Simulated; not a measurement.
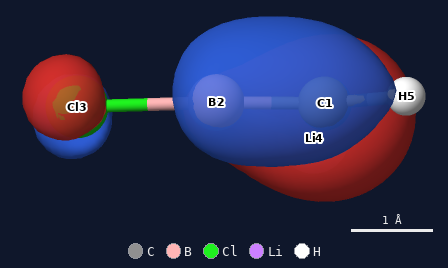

*CHBClLi (SMILES Cl[B]1[Li-][CH+]1). The HOMO−1 at ±0.15 Å⁻³ᐟ² (red and blue are the two phases), seen from one side.*

Geometry: r2SCAN-D4/def2-SVP.

These are results of isolated molecule in a Gaussian basis; Kohn-Sham density functional theory, functional PBE0, not measurements.

```xyz
5

C    -1.1844   -1.6319    0.5132
B    -0.3723   -2.6251    0.9099
Cl    0.5552   -4.0703    1.1716
Li   -1.7896   -2.7882   -0.9532
H    -1.6375   -0.6477    0.5605
```

Describe this orbital and give its energy.

Answer. It lies mainly on C1 (about 55 %), B2 (about 25 %), Cl3 (about 10 %) and Li4 (about 10 %); it is symmetric in the molecular plane (an in-plane orbital: σ, lone-pair or in-plane π type). Its energy is −6.17 eV.

Run time: the run behind this (5 atoms in its input) took 9.9 s of wall time on one thread of Intel Xeon at 2.5 GHz (Skylake/Cascade Lake). The host was shared, and the program was a development build.
